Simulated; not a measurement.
Molecular dynamics, with input and output: SiNH$_{7}$Cl$_{2}$O (part 2 of 4)

Continued. System: SiNH$_{7}$Cl$_{2}$O. Method: UKS BHLYP/STO-3G. It belongs to a series of runs on one base structure; here: dynamics from the start.

Geometry of the input (Å):
```
Si -1.3007  -0.4470  -0.3322
H  -0.1740  -0.9153  1.0891
Cl -0.4101  -1.4591  -1.8490
Cl -2.6725  0.9369  -0.9869
H  -2.2749  -1.3921  0.2252
H  1.2236  0.6133  0.3596
N  0.1846  1.0700  -0.3513
H  0.7747  -0.7642  1.3016
O  1.8844  -0.1474  1.1467
H  0.4803  1.3009  -1.2913
H  -0.1478  1.9158  0.0917
H  2.4324  -0.7118  0.5968
```

**Log, continued**
```
md step    94: t =    47.00 fs  T =  1602.5 K  F+E_penalty+E_count = -36161.52991533 eV  E_kin = 2.071341 eV  conserved = -36159.45857455 eV  (27 SCF iters)
md step    95: t =    47.50 fs  T =  1692.8 K  F+E_penalty+E_count = -36161.64982872 eV  E_kin = 2.188108 eV  conserved = -36159.46172054 eV  (26 SCF iters)
md step    96: t =    48.00 fs  T =  1672.2 K  F+E_penalty+E_count = -36161.62643384 eV  E_kin = 2.161542 eV  conserved = -36159.46489224 eV  (26 SCF iters)
md step    97: t =    48.50 fs  T =  1516.7 K  F+E_penalty+E_count = -36161.42500716 eV  E_kin = 1.960486 eV  conserved = -36159.46452126 eV  (26 SCF iters)
md step    98: t =    49.00 fs  T =  1251.6 K  F+E_penalty+E_count = -36161.07362693 eV  E_kin = 1.617798 eV  conserved = -36159.45582848 eV  (26 SCF iters)
md step    99: t =    49.50 fs  T =   991.1 K  F+E_penalty+E_count = -36160.72243088 eV  E_kin = 1.281062 eV  conserved = -36159.44136903 eV  (26 SCF iters)
md step   100: t =    50.00 fs  T =   895.6 K  F+E_penalty+E_count = -36160.59200106 eV  E_kin = 1.157666 eV  conserved = -36159.43433479 eV  (26 SCF iters)
md step   101: t =    50.50 fs  T =  1039.2 K  F+E_penalty+E_count = -36160.78556702 eV  E_kin = 1.343207 eV  conserved = -36159.44235988 eV  (26 SCF iters)
md step   102: t =    51.00 fs  T =  1336.6 K  F+E_penalty+E_count = -36161.18459530 eV  E_kin = 1.727750 eV  conserved = -36159.45684545 eV  (26 SCF iters)
md step   103: t =    51.50 fs  T =  1622.8 K  F+E_penalty+E_count = -36161.56478273 eV  E_kin = 2.097672 eV  conserved = -36159.46711055 eV  (26 SCF iters)
md step   104: t =    52.00 fs  T =  1768.2 K  F+E_penalty+E_count = -36161.75549451 eV  E_kin = 2.285535 eV  conserved = -36159.46995929 eV  (26 SCF iters)
md step   105: t =    52.50 fs  T =  1728.0 K  F+E_penalty+E_count = -36161.69988880 eV  E_kin = 2.233556 eV  conserved = -36159.46633233 eV  (26 SCF iters)
md step   106: t =    53.00 fs  T =  1538.5 K  F+E_penalty+E_count = -36161.44672555 eV  E_kin = 1.988703 eV  conserved = -36159.45802213 eV  (27 SCF iters)
md step   107: t =    53.50 fs  T =  1293.8 K  F+E_penalty+E_count = -36161.12060002 eV  E_kin = 1.672427 eV  conserved = -36159.44817350 eV  (27 SCF iters)
md step   108: t =    54.00 fs  T =  1104.6 K  F+E_penalty+E_count = -36160.86946401 eV  E_kin = 1.427798 eV  conserved = -36159.44166634 eV  (27 SCF iters)
md step   109: t =    54.50 fs  T =  1043.1 K  F+E_penalty+E_count = -36160.79026995 eV  E_kin = 1.348355 eV  conserved = -36159.44191509 eV  (27 SCF iters)
md step   110: t =    55.00 fs  T =  1107.1 K  F+E_penalty+E_count = -36160.87869097 eV  E_kin = 1.430985 eV  conserved = -36159.44770550 eV  (26 SCF iters)
md step   111: t =    55.50 fs  T =  1230.2 K  F+E_penalty+E_count = -36161.04528389 eV  E_kin = 1.590185 eV  conserved = -36159.45509893 eV  (27 SCF iters)
md step   112: t =    56.00 fs  T =  1324.8 K  F+E_penalty+E_count = -36161.17350449 eV  E_kin = 1.712423 eV  conserved = -36159.46108119 eV  (24 SCF iters)
md step   113: t =    56.50 fs  T =  1319.8 K  F+E_penalty+E_count = -36161.16968222 eV  E_kin = 1.705986 eV  conserved = -36159.46369652 eV  (26 SCF iters)
md step   114: t =    57.00 fs  T =  1189.7 K  F+E_penalty+E_count = -36160.99828381 eV  E_kin = 1.537816 eV  conserved = -36159.46046796 eV  (27 SCF iters)
md step   115: t =    57.50 fs  T =   981.6 K  F+E_penalty+E_count = -36160.71898247 eV  E_kin = 1.268826 eV  conserved = -36159.45015680 eV  (27 SCF iters)
md step   116: t =    58.00 fs  T =   816.3 K  F+E_penalty+E_count = -36160.49412014 eV  E_kin = 1.055139 eV  conserved = -36159.43898069 eV  (27 SCF iters)
md step   117: t =    58.50 fs  T =   813.5 K  F+E_penalty+E_count = -36160.48951013 eV  E_kin = 1.051578 eV  conserved = -36159.43793237 eV  (28 SCF iters)
md step   118: t =    59.00 fs  T =   986.7 K  F+E_penalty+E_count = -36160.72242179 eV  E_kin = 1.275440 eV  conserved = -36159.44698177 eV  (27 SCF iters)
md step   119: t =    59.50 fs  T =  1240.5 K  F+E_penalty+E_count = -36161.05971576 eV  E_kin = 1.603529 eV  conserved = -36159.45618652 eV  (26 SCF iters)
md step   120: t =    60.00 fs  T =  1464.7 K  F+E_penalty+E_count = -36161.35416805 eV  E_kin = 1.893269 eV  conserved = -36159.46089906 eV  (27 SCF iters)
md step   121: t =    60.50 fs  T =  1593.1 K  F+E_penalty+E_count = -36161.52202637 eV  E_kin = 2.059276 eV  conserved = -36159.46274996 eV  (27 SCF iters)
md step   122: t =    61.00 fs  T =  1599.3 K  F+E_penalty+E_count = -36161.53041240 eV  E_kin = 2.067231 eV  conserved = -36159.46318122 eV  (27 SCF iters)
md step   123: t =    61.50 fs  T =  1483.5 K  F+E_penalty+E_count = -36161.37868652 eV  E_kin = 1.917542 eV  conserved = -36159.46114428 eV  (28 SCF iters)
md step   124: t =    62.00 fs  T =  1280.3 K  F+E_penalty+E_count = -36161.11012302 eV  E_kin = 1.654907 eV  conserved = -36159.45521652 eV  (28 SCF iters)
md step   125: t =    62.50 fs  T =  1067.3 K  F+E_penalty+E_count = -36160.82646487 eV  E_kin = 1.379530 eV  conserved = -36159.44693502 eV  (28 SCF iters)
md step   126: t =    63.00 fs  T =   943.0 K  F+E_penalty+E_count = -36160.66021457 eV  E_kin = 1.218950 eV  conserved = -36159.44126414 eV  (28 SCF iters)
md step   127: t =    63.50 fs  T =   974.6 K  F+E_penalty+E_count = -36160.70181789 eV  E_kin = 1.259773 eV  conserved = -36159.44204446 eV  (26 SCF iters)
md step   128: t =    64.00 fs  T =  1156.8 K  F+E_penalty+E_count = -36160.94387440 eV  E_kin = 1.495312 eV  conserved = -36159.44856251 eV  (25 SCF iters)
md step   129: t =    64.50 fs  T =  1415.5 K  F+E_penalty+E_count = -36161.28782474 eV  E_kin = 1.829623 eV  conserved = -36159.45820150 eV  (26 SCF iters)
md step   130: t =    65.00 fs  T =  1637.4 K  F+E_penalty+E_count = -36161.58415352 eV  E_kin = 2.116520 eV  conserved = -36159.46763360 eV  (22 SCF iters)
md step   131: t =    65.50 fs  T =  1717.4 K  F+E_penalty+E_count = -36161.69061009 eV  E_kin = 2.219886 eV  conserved = -36159.47072387 eV  (26 SCF iters)
md step   132: t =    66.00 fs  T =  1626.1 K  F+E_penalty+E_count = -36161.56468621 eV  E_kin = 2.101910 eV  conserved = -36159.46277579 eV  (26 SCF iters)
md step   133: t =    66.50 fs  T =  1449.2 K  F+E_penalty+E_count = -36161.32305180 eV  E_kin = 1.873197 eV  conserved = -36159.44985437 eV  (26 SCF iters)
md step   134: t =    67.00 fs  T =  1316.0 K  F+E_penalty+E_count = -36161.14669994 eV  E_kin = 1.701097 eV  conserved = -36159.44560269 eV  (26 SCF iters)
md step   135: t =    67.50 fs  T =  1270.8 K  F+E_penalty+E_count = -36161.09403895 eV  E_kin = 1.642678 eV  conserved = -36159.45136094 eV  (27 SCF iters)
md step   136: t =    68.00 fs  T =  1255.6 K  F+E_penalty+E_count = -36161.07932952 eV  E_kin = 1.623052 eV  conserved = -36159.45627708 eV  (27 SCF iters)
md step   137: t =    68.50 fs  T =  1209.4 K  F+E_penalty+E_count = -36161.01868294 eV  E_kin = 1.563227 eV  conserved = -36159.45545636 eV  (27 SCF iters)
md step   138: t =    69.00 fs  T =  1128.1 K  F+E_penalty+E_count = -36160.90982434 eV  E_kin = 1.458156 eV  conserved = -36159.45166834 eV  (27 SCF iters)
md step   139: t =    69.50 fs  T =  1046.8 K  F+E_penalty+E_count = -36160.80130369 eV  E_kin = 1.353124 eV  conserved = -36159.44817977 eV  (27 SCF iters)
md step   140: t =    70.00 fs  T =  1004.4 K  F+E_penalty+E_count = -36160.74431097 eV  E_kin = 1.298223 eV  conserved = -36159.44608765 eV  (29 SCF iters)
md step   141: t =    70.50 fs  T =  1027.1 K  F+E_penalty+E_count = -36160.77270062 eV  E_kin = 1.327612 eV  conserved = -36159.44508904 eV  (27 SCF iters)
md step   142: t =    71.00 fs  T =  1129.0 K  F+E_penalty+E_count = -36160.90426116 eV  E_kin = 1.459396 eV  conserved = -36159.44486528 eV  (28 SCF iters)
md step   143: t =    71.50 fs  T =  1313.0 K  F+E_penalty+E_count = -36161.14328719 eV  E_kin = 1.697196 eV  conserved = -36159.44609103 eV  (28 SCF iters)
md step   144: t =    72.00 fs  T =  1562.5 K  F+E_penalty+E_count = -36161.47000341 eV  E_kin = 2.019707 eV  conserved = -36159.45029612 eV  (28 SCF iters)
md step   145: t =    72.50 fs  T =  1827.0 K  F+E_penalty+E_count = -36161.81977598 eV  E_kin = 2.361547 eV  conserved = -36159.45822941 eV  (26 SCF iters)
md step   146: t =    73.00 fs  T =  2017.9 K  F+E_penalty+E_count = -36162.07612070 eV  E_kin = 2.608292 eV  conserved = -36159.46782908 eV  (26 SCF iters)
md step   147: t =    73.50 fs  T =  2036.8 K  F+E_penalty+E_count = -36162.10628285 eV  E_kin = 2.632762 eV  conserved = -36159.47352117 eV  (24 SCF iters)
md step   148: t =    74.00 fs  T =  1839.5 K  F+E_penalty+E_count = -36161.84641472 eV  E_kin = 2.377674 eV  conserved = -36159.46874113 eV  (26 SCF iters)
md step   149: t =    74.50 fs  T =  1500.0 K  F+E_penalty+E_count = -36161.39223774 eV  E_kin = 1.938864 eV  conserved = -36159.45337351 eV  (26 SCF iters)
these checks for a lower state are left out or cut short: starts, cluster_reference, orbital_swaps, neighbouring_geometries, increment
590 factors; integrals over basis functions are off by at most 1.0e-5 eV
mean field -36160.98683177 eV, -1328.8917552705 hartree, gradient 7.5e-6 eV, S^2 0.000000; 0 other end points of the search recorded, 0 dependent functions left out
the calculation of the forces begins
reference -36160.98698401 eV, -1328.8917608651 hartree; 35, 35 occupied and 9, 9 virtual orbitals, 590 factors
590 factors; integrals over basis functions are off by at most 1.0e-5 eV
mean field evaluation 1184: about -36160.4128 eV, gradient 8.5e0 eV
mean field -36160.98683177 eV, -1328.8917552705 hartree, gradient 7.5e-6 eV, S^2 0.000000; 1 other end points of the search recorded, 0 dependent functions left out
the calculation of the forces begins
reference -36160.98698401 eV, -1328.8917608651 hartree; 35, 35 occupied and 9, 9 virtual orbitals, 590 factors
md step   150: t =    75.00 fs  T =  1197.2 K  F+E_penalty+E_count = -36160.98683177 eV  E_kin = 1.547534 eV  conserved = -36159.43929770 eV  (24 SCF iters)
```

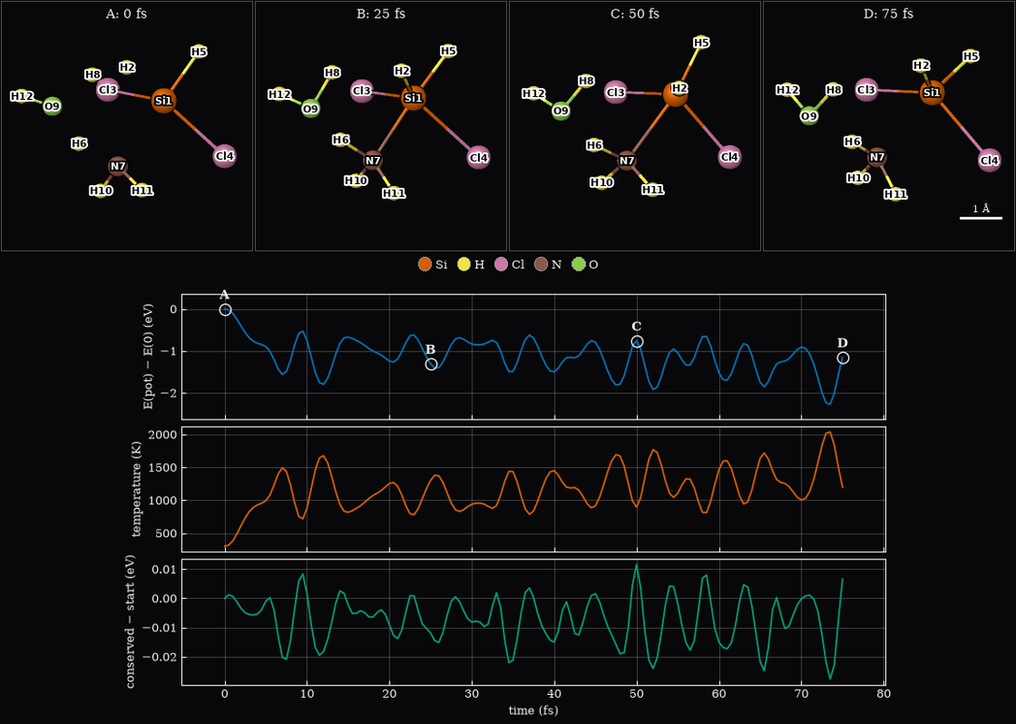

Figure 1. Frames of the molecular dynamics (ball-and-stick, seen at a tilt) above the curves, on which the letters mark them. The trajectory kept here has 151 frames over 75 fs. The temperature starts at 300 K, ranges from 300 to 2037 K and averages 1293 K over the second half. The potential energy ends 1.153 eV below its first value. The conserved quantity stays within 0.039 eV. After an unweighted best fit of the last frame on the first, the root-mean-square displacement is 0.54 Å, and H8 has moved furthest (1.24 Å).

```
Total energy: -36160.98698401 eV, -1328.8917608651 hartree
Atom 0 at    -1.494631    -0.633490    -0.360550 Å, force    -3.551851     2.071136    -5.722746 eV/Å
Atom 1 at    -1.043316    -0.955561     0.785017 Å, force     2.172272    -0.980740     5.686010 eV/Å
Atom 2 at    -0.320587    -1.457793    -1.849502 Å, force     0.632179    -1.109263    -1.140506 eV/Å
Atom 3 at    -2.684841     1.091344    -0.902377 Å, force     0.561557    -0.028046     0.437300 eV/Å
Atom 4 at    -2.684127    -1.495544    -0.512376 Å, force     0.953238     0.251317     0.248309 eV/Å
Atom 5 at     0.900385     0.538974     0.159748 Å, force     5.226785    -1.604116     3.334233 eV/Å
Atom 6 at     0.197329     0.803470    -0.440175 Å, force    -6.491482     4.781626    -4.535960 eV/Å
Atom 7 at     1.586896    -0.216268     1.977044 Å, force     0.383898     0.831722    -0.622542 eV/Å
Atom 8 at     2.083063     0.077363     1.136359 Å, force    -3.658707     5.808504     3.147347 eV/Å
Atom 9 at     0.500721     0.903901    -1.442038 Å, force     0.470448    -1.147298     0.774433 eV/Å
Atom 10 at    -0.010797     1.860379    -0.292729 Å, force     0.060411    -2.182843     0.770762 eV/Å
Atom 11 at     2.423750    -0.734599     0.932133 Å, force     3.241252    -6.691999    -2.376640 eV/Å
Dipole moment:     0.997925     0.031428     0.884399 e Å
```

**Trajectory as extended XYZ (Å, eV, eV/Å), 38 of the 151 frames kept, from step=0 to step=150**
```
12
Properties=species:S:1:pos:R:3:forces:R:3 step=0 time_fs=0.0 energy=-36159.83369 temperature=300.0
Si   -1.3007   -0.4470   -0.3322    3.1609   0.8790   3.2368
H    -0.1740   -0.9153    1.0891   -0.9707   0.1646  -1.0158
Cl   -0.4101   -1.4591   -1.8490    0.6838  -0.9841  -1.4938
Cl   -2.6725    0.9369   -0.9869   -1.1337   1.1494  -0.5523
H    -2.2749   -1.3921    0.2252    0.4543   0.3991  -0.0889
H     1.2236    0.6133    0.3596   -0.4771  -0.8260   0.1310
N     0.1846    1.0700   -0.3513    0.5250  -4.4545   2.5153
H     0.7747   -0.7642    1.3016    2.1546   1.2869  -0.7431
O     1.8844   -0.1474    1.1467   -5.2856   2.2936   0.9936
H     0.4803    1.3009   -1.2913    0.1174   0.5140  -1.5318
H    -0.1478    1.9158    0.0917   -0.6393   1.4920   0.4050
H     2.4324   -0.7118    0.5968    1.4105  -1.9140  -1.8560
12
Properties=species:S:1:pos:R:3:forces:R:3 step=4 time_fs=2.0 energy=-36160.24483 temperature=615.4
Si   -1.2950   -0.4358   -0.3230    3.0656  -0.5766   4.1807
H    -0.1849   -0.9074    1.0445   -0.9954   0.3839  -1.1288
Cl   -0.4130   -1.4554   -1.8553    0.5306  -0.8783  -1.3222
Cl   -2.6709    0.9304   -0.9896   -1.2336   1.2817  -0.5904
H    -2.2741   -1.4104    0.2985    0.8398   1.1071  -0.8099
H     1.2284    0.6043    0.3898   -0.8297  -0.3201  -0.6814
N     0.1869    1.0527   -0.3501    0.9082  -3.7513   1.4603
H     0.8452   -0.7181    1.3014    1.6958   0.7670  -0.7061
O     1.8716   -0.1469    1.1501   -3.2471   0.8000  -0.0184
H     0.4566    1.3152   -1.3060    0.1357  -0.0171  -0.8064
H    -0.1383    1.9162    0.0524   -0.8279   1.6593   0.8472
H     2.4394   -0.7351    0.5816   -0.0421  -0.4557  -0.4244
12
Properties=species:S:1:pos:R:3:forces:R:3 step=8 time_fs=4.0 energy=-36160.65399 temperature=930.5
Si   -1.2851   -0.4253   -0.3081    3.3346  -1.8506   4.8972
H    -0.2352   -0.8846    0.9559   -1.2989   0.6445  -1.4268
Cl   -0.4154   -1.4526   -1.8630    0.3923  -0.7182  -1.1344
Cl   -2.6706    0.9252   -0.9929   -1.1598   1.4161  -0.5766
H    -2.2439   -1.3886    0.3417    0.2935   1.0433  -1.2201
H     1.2007    0.5855    0.3930   -1.4073   0.9246  -1.7614
N     0.1916    1.0260   -0.3448    0.3525   0.7085   0.3070
H     0.9750   -0.6471    1.2772   -0.9357  -1.3594   0.2778
O     1.8515   -0.1443    1.1533    1.8512  -0.0771  -1.9388
H     0.4377    1.3281   -1.3475   -0.0260  -0.7987   1.2410
H    -0.1558    1.9692    0.0407    0.3648  -1.3889  -0.1438
H     2.4451   -0.7755    0.5505   -1.7613   1.4557   1.4790
12
Properties=species:S:1:pos:R:3:forces:R:3 step=12 time_fs=6.0 energy=-36161.04062 temperature=1230.7
Si   -1.2707   -0.4173   -0.2867    2.6697  -1.9314   3.3163
H    -0.3314   -0.8389    0.8170   -0.3206   0.3293  -0.2447
Cl   -0.4173   -1.4506   -1.8720    0.2343  -0.4889  -0.8351
Cl   -2.6715    0.9216   -0.9969   -0.8349   1.4632  -0.4814
H    -2.2045   -1.3292    0.3401   -0.8910   0.2079  -1.0028
H     1.1213    0.5989    0.3325   -1.1922   1.1631  -1.6084
N     0.1971    1.0006   -0.3386   -0.6602   2.9529  -0.5741
H     1.0581   -0.6330    1.2649   -4.7493  -3.7036   1.3674
O     1.8359   -0.1409    1.1521    5.1682   2.5682  -1.9000
H     0.4194    1.3122   -1.3477    0.3193  -1.0114   1.4055
H    -0.1618    1.9763    0.0269    0.8535  -2.3350  -0.1623
H     2.3922   -0.7680    0.5680   -0.5969   0.7857   0.7195
12
Properties=species:S:1:pos:R:3:forces:R:3 step=16 time_fs=8.0 energy=-36161.05357 temperature=1232.6
Si   -1.2530   -0.4117   -0.2612   -0.7222  -0.2726  -1.9165
H    -0.4311   -0.7847    0.6789    3.1856  -1.2405   3.9080
Cl   -0.4189   -1.4492   -1.8818    0.0763  -0.2239  -0.4434
Cl   -2.6733    0.9196   -1.0014   -0.3557   1.4300  -0.3446
H    -2.1989   -1.2629    0.3016   -1.8992  -0.8622  -0.3414
H     1.0055    0.6506    0.2185    2.1570  -0.6845   1.2459
N     0.2003    0.9828   -0.3342   -3.6941   2.6938  -2.4226
H     1.0009   -0.7321    1.2968    1.2435   0.8526   0.3756
O     1.8297   -0.1325    1.1473   -3.1286   0.9777   1.8181
H     0.4139    1.2599   -1.3011    0.8145  -0.4905  -0.6698
H    -0.1389    1.9034    0.0099    0.1029  -0.1411   0.7933
H     2.3232   -0.7390    0.6051    2.2200  -2.0389  -2.0026
```

Time and hardware: the BHLYP/STO-3G dynamics run behind this (12 atoms in its input) took 9.4 min of wall time on one thread of Arm Neoverse V2, with a peak memory of 0.17 GiB. Command: `dft run input.yaml --threads 1 --pin off --max-ram 2048MiB --backend cpu --events-out ev --progress --plain --runs-dir out`. The host was shared with other jobs. The program was a development build.
